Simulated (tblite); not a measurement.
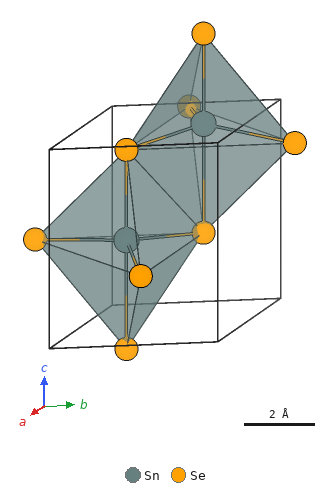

*The input geometry (polyhedral view of the cell of the calculation, seen slightly off an axis; polyhedra are completed across the faces of the cell).*

# SnSe: single-point calculation

System: SnSe (P6₃mc, 4 atoms in the cell).
Method: GFN2-xTB tight binding on a periodic cluster of cells at the zone centre (tblite 0.8.0).

The structure was built on a prototype by a generator. The run did not end well. The geometry comes from this level: r2SCAN (a point of a series of volumes). It belongs to a series of runs on one base structure; here: volume -12%.

The input
```python
import json
from ase import Atoms
from ase.build import make_supercell
from ase.units import Bohr, GPa, Hartree
from tblite.interface import Calculator

atoms = Atoms(['Sn', 'Sn', 'Se', 'Se'],
              cell=[[4.863079, 0.0, -0.0], [-2.431539, 4.21155, 0.0], [0.0, 0.0, 5.916135]],
              scaled_positions=[[0.333333, 0.666667, -0.039136], [0.666667, 0.333333, 0.460864], [0.333333, 0.666667, 0.414136], [0.666667, 0.333333, 0.914136]],
              pbc=True)
cluster = make_supercell(atoms, [[2, 0, 0], [0, 2, 0], [0, 0, 2]])
calc = Calculator('GFN2-xTB', cluster.numbers, cluster.positions / Bohr, lattice=cluster.cell[:] / Bohr, periodic=cluster.pbc)
calc.set('temperature', 0.02 / Hartree)
calc.set('max-iter', 150)
res = calc.singlepoint()
levels = res.get('orbital-energies') * Hartree
nv = round(res.get('orbital-occupations').sum() / 2)
cells = len(cluster) // len(atoms)
out = {'energy_per_cell': res.get('energy') * Hartree / cells, 'homo': levels[nv - 1], 'lumo': levels[nv],
       'stress': (-res.get('virial') * Hartree / cluster.get_volume() / GPa).tolist(), 'charges': res.get('charges')[:len(atoms)].tolist(), 'electrons': 2 * nv / cells}
json.dump(out, open('results.json', 'w'))
for key, value in out.items():
    print(key, value)
```

Hardware: 1 thread of Arm Neoverse V1, 24 GiB of memory available, shared host.

Launched with:
```bash
python run.py
```

What the program printed
```
------------------------------------------------------------
  cycle        total energy    energy error   density error
------------------------------------------------------------
      1     -79.48014123966  -7.9565229E+01   1.0307832E+00
      2     -10.56409141062   6.8916050E+01   9.3012502E-01
      3     -29.70481269268  -1.9140721E+01   1.8637332E+00
      4     -81.66626249996  -5.1961450E+01   9.8529357E-01
      5     -79.51525785693   2.1510046E+00   4.4396358E-01
      6     -79.07619901526   4.3905884E-01   4.3672872E-01
      7     -82.13195494177  -3.0557559E+00   4.4590873E-01
      8     -70.72666651163   1.1405288E+01   5.9867197E-01
      9     -81.13764489970  -1.0410978E+01   3.1546461E-01
     10     -81.34913084532  -2.1148595E-01   3.1716682E-01
     11     -86.00482513361  -4.6556943E+00   4.5987413E-01
     12     -86.24980854202  -2.4498341E-01   4.6888805E-01
     13     -86.26363098267  -1.3822441E-02   4.5241605E-01
     14     -86.26655156733  -2.9205847E-03   4.3705411E-01
     15     -86.27421306424  -7.6614969E-03   4.3334837E-01
     16     -86.27137934402   2.8337202E-03   7.4242676E-01
     17     -86.29650494237  -2.5125598E-02   7.1356631E-01
     18     -86.29139474768   5.1101947E-03   7.2575061E-01
     19     -86.47577253405  -1.8437779E-01   9.3702543E-01
     20     -85.98553182064   4.9024071E-01   7.6040861E-01
     21     -86.00241448041  -1.6882660E-02   8.1038329E-01
     22     -86.03501557619  -3.2601096E-02   9.1403330E-01
     23     -85.95892780879   7.6087767E-02   9.7894257E-01
     24     -85.97281107682  -1.3883268E-02   9.4343510E-01
     25     -86.19198880839  -2.1917773E-01   8.6857992E-01
     26     -86.17085131619   2.1137492E-02   8.6674423E-01
     27     -86.04258222691   1.2826909E-01   8.4126772E-01
     28     -86.05125632623  -8.6740993E-03   8.4262655E-01
     29     -86.05335860380  -2.1022776E-03   8.3170473E-01
     30     -85.90098006099   1.5237854E-01   7.6971700E-01
     31     -85.76655305354   1.3442701E-01   7.3893348E-01
     32     -85.87253678496  -1.0598373E-01   7.0096710E-01
     33     -85.93770062185  -6.5163837E-02   6.8405905E-01
     34     -85.86832160516   6.9379017E-02   6.7308956E-01
     35     -85.86260825939   5.7133458E-03   6.7585150E-01
     36     -86.35796065921  -4.9535240E-01   8.2785378E-01
     37     -86.49120203402  -1.3324137E-01   7.8237055E-01
     38     -86.46866831419   2.2533720E-02   7.6480240E-01
     39     -86.47638084623  -7.7125320E-03   7.5172869E-01
     40     -86.36750147854   1.0887937E-01   6.0273003E-01
     41     -86.28742290704   8.0078571E-02   5.4214114E-01
     42     -86.26410575582   2.3317151E-02   6.3501418E-01
     43     -86.26165543650   2.4503193E-03   6.0942178E-01
     44     -86.25875356962   2.9018669E-03   6.5237663E-01
     45     -86.25776808211   9.8548752E-04   6.7733169E-01
     46     -86.25054406694   7.2240152E-03   5.9087625E-01
     47     -86.30021450084  -4.9670434E-02   5.4262907E-01
     48     -86.45139887577  -1.5118437E-01   6.4299297E-01
     49     -86.55969791358  -1.0829904E-01   8.3125816E-01
     50     -86.58314136874  -2.3443455E-02   8.9049680E-01
     51     -86.57423155293   8.9098158E-03   8.6992384E-01
     52     -86.50304952181   7.1182031E-02   6.9869176E-01
     53     -86.42971206860   7.3337453E-02   5.2425552E-01
     54     -86.39658913938   3.3122929E-02   4.5346503E-01
     55     -86.37259788737   2.3991252E-02   4.2005521E-01
     56     -86.35860448176   1.3993406E-02   4.0128983E-01
     57     -86.35785636663   7.4811513E-04   4.0568028E-01
     58     -86.32406791742   3.3788449E-02   4.2889227E-01
     59     -86.31928428408   4.7836333E-03   4.3282907E-01
     60     -86.29362549668   2.5658787E-02   4.7570057E-01
     61     -86.29078629784   2.8391988E-03   4.8050829E-01
     62     -86.30942891476  -1.8642617E-02   4.4886597E-01
     63     -86.34372457133  -3.4295657E-02   4.0491248E-01
     64     -86.39312760490  -4.9403034E-02   4.3869519E-01
     65     -86.39187603603   1.2515689E-03   4.3600934E-01
     66     -86.37916408688   1.2711949E-02   4.1336848E-01
     67     -86.35669604880   2.2468038E-02   3.9058557E-01
     68     -86.34740190884   9.2941400E-03   3.8652142E-01
     69     -86.32839628271   1.9005626E-02   3.9630983E-01
     70     -86.20077932235   1.2761696E-01   6.2646203E-01
     71     -85.99191150921   2.0886781E-01   1.0172094E+00
     72     -85.54816512454   4.4374638E-01   1.6789798E+00
     73     -84.57591161315   9.7225351E-01   2.8148752E+00
     74     -82.59189983034   1.9840118E+00   4.6604100E+00
     75     -79.00628249621   3.5856173E+00   7.4464021E+00
     76     -73.46962430134   5.5366582E+00   1.1295009E+01
     77     -66.95443868323   6.5151856E+00   1.4949464E+01
     78     -64.68556326900   2.2688754E+00   1.5520643E+01
     79     -53.26420499577   1.1421358E+01   2.2896899E+01
     80     -53.94744334563  -6.8323835E-01   3.0993179E+01
     81     -35.06957144667   1.8877872E+01   4.6503519E+01
     82      137.3328595559   1.7240243E+02   2.2040347E+00
     83     -52.85038930782  -1.9018325E+02   7.6037030E+01
     84     -11.30931632309   4.1541073E+01   1.5304259E+02
     85      253.9548329141   2.6526415E+02   1.5139911E+03
     86      417.5277021065   1.6357287E+02   5.7693143E+03
     87      427.9395055499   1.0411803E+01   3.4449085E+04
     88      426.6487985600  -1.2907070E+00   1.1674318E+05
     89      428.1487603447   1.4999618E+00   5.6432755E+05
     90      426.5099026977  -1.6388576E+00   1.7009501E+06
     91      428.4455594380   1.9356567E+00   7.3005731E+06
     92      426.0068973195  -2.4386621E+00   1.8602917E+07
     93      428.9328967512   2.9259994E+00   7.7324083E+07
     94      424.7881191920  -4.1447776E+00   1.5239711E+08
     95      429.8822558002   5.0941366E+00   7.0271807E+08
     96      420.4899406560  -9.3923151E+00   8.2304290E+08
     97      431.6600486875   1.1170108E+01   5.7950267E+09
     98      411.3885777317  -2.0271471E+01   5.7646925E+08
     99      434.9414593217   2.3552882E+01   3.6568360E+10
    100      626.4822924090   1.9154083E+02   2.7007994E+10
    101      394.8343518100  -2.3164794E+02   1.7292969E+10
    102      431.6071814560   3.6772830E+01   5.6415609E+10
    103      425.2414049700  -6.3657765E+00   9.1377036E+10
    104      427.3153777616   2.0739728E+00   1.6912153E+11
    105      426.6392758255  -6.7610194E-01   2.9504862E+11
    106      426.8832479341   2.4397211E-01   4.7567705E+11
    107      426.7323789155  -1.5086902E-01   8.3115098E+11
    108      426.9826526321   2.5027372E-01   1.1435250E+12
    109      426.4867105062  -4.9594213E-01   2.2051275E+12
    110      427.8586507022   1.3719402E+00   2.0550048E+12
    111      425.5715592725  -2.2870914E+00   6.2280085E+12
    112      438.8178009785   1.3246242E+01   2.4118085E+11
    113      423.2802832330  -1.5537518E+01   2.2476197E+13
    114      405.6902326088  -1.7590051E+01   2.7025162E+13
    115      417.5097736692   1.1819541E+01   7.7847514E+13
    116      391.3820188414  -2.6127755E+01   1.0487198E+14
    117      387.1762334224  -4.2057854E+00   2.0312227E+14
    118      538.8209242964   1.5164469E+02   2.2038976E+14
    119      357.3182096459  -1.8150271E+02   2.0841476E+14
    120      417.5833133772   6.0265104E+01   4.1799802E+14
    121      417.4854786116  -9.7834766E-02   5.8708172E+14
    122      420.3041746996   2.8186961E+00   1.1612515E+15
    123      419.0700051851  -1.2341695E+00   1.7081756E+15
    124      420.2019116723   1.1319065E+00   3.0562227E+15
    125      419.3050097889  -8.9690188E-01   4.4471574E+15
    126      420.0524980220   7.4748823E-01   7.3686629E+15
    127      419.3677204312  -6.8477759E-01   1.0445120E+16
    128      419.9171004992   5.4938007E-01   1.6285079E+16
    129      419.3280175244  -5.8908297E-01   2.2349239E+16
    130      419.7403452803   4.1232776E-01   3.3125674E+16
    131      419.1456154033  -5.9472988E-01   4.3933284E+16
    132      419.4141361109   2.6852071E-01   6.2430538E+16
    133      418.6763011242  -7.3783499E-01   8.0177757E+16
    134      418.7092454270   3.2944303E-02   1.1034879E+17
    135      417.5986564083  -1.1105890E+00   1.3837595E+17
    136      417.2110927708  -3.8756364E-01   1.8750268E+17
    137      415.4834610766  -1.7276317E+00   2.3416981E+17
    138      414.6161965619  -8.6726451E-01   3.1965595E+17
    139      412.5264356691  -2.0897609E+00   4.0762512E+17
    140      411.6321860097  -8.9424966E-01   5.5853814E+17
    141      410.0014311045  -1.6307549E+00   7.0769837E+17
    142      409.5111964450  -4.9023466E-01   8.9223235E+17
    143      408.6868459613  -8.2435048E-01   1.0110989E+18
    144      408.6301767482  -5.6669213E-02   1.0407913E+18
    145      409.0251123721   3.9493562E-01   1.0136708E+18
    146      409.8158307144   7.9071834E-01   8.0890742E+17
    147      415.1107565655   5.2949259E+00   9.2284928E+17
    148      416.2033217470   1.0925652E+00   7.6415188E+17
    149      421.0411468308   4.8378251E+00   1.1546118E+18
    150      418.5165767575  -2.5245701E+00   8.9144680E+17
------------------------------------------------------------

 total:                                   4.562 sec
tblite.exceptions.TBLiteRuntimeError: SCF not converged in 150 cycles
```

What the run reported

- outcome: not converged
- space group (tolerance 0.01 Å): P6₃mc (186)
- wall time: 5.2 s
- peak memory: 0.1 GiB

What went wrong

The run did not converge. Its last values are not results.
